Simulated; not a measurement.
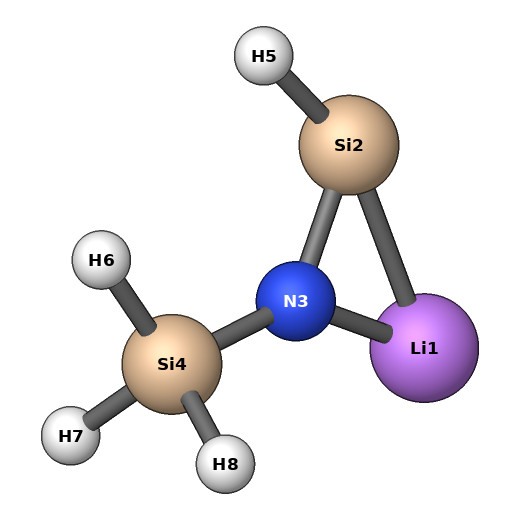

The questions are on Mulliken charges. The computed structure is the end point of a PBE0-D4/def2-TZVP optimisation. No frequency run is at hand to confirm it as a minimum. Level of theory: RKS PBE0-D4/def2-TZVP.

Question: Which atom carries the highest charge (most positive or least negative)?

Answer: Li1 (0.70 e).

Question: And the lowest?

Answer: N3 (−0.70 e).

List the Mulliken charges.

```tsv
atom	value (e)
Li1	0.70
Si2	−0.03
N3	−0.70
Si4	0.25
H5	−0.06
H6	−0.04
H7	−0.06
H8	−0.06
```

Mulliken values depend strongly on the basis set and can even reverse the polarity of a bond.

Cost: the PBE0-D4/def2-TZVP relaxation behind this (8 atoms in its input) took 2.3 min of wall time on 2 threads of Arm Neoverse V2. The host was shared, so the time is rough. The program was a development build.
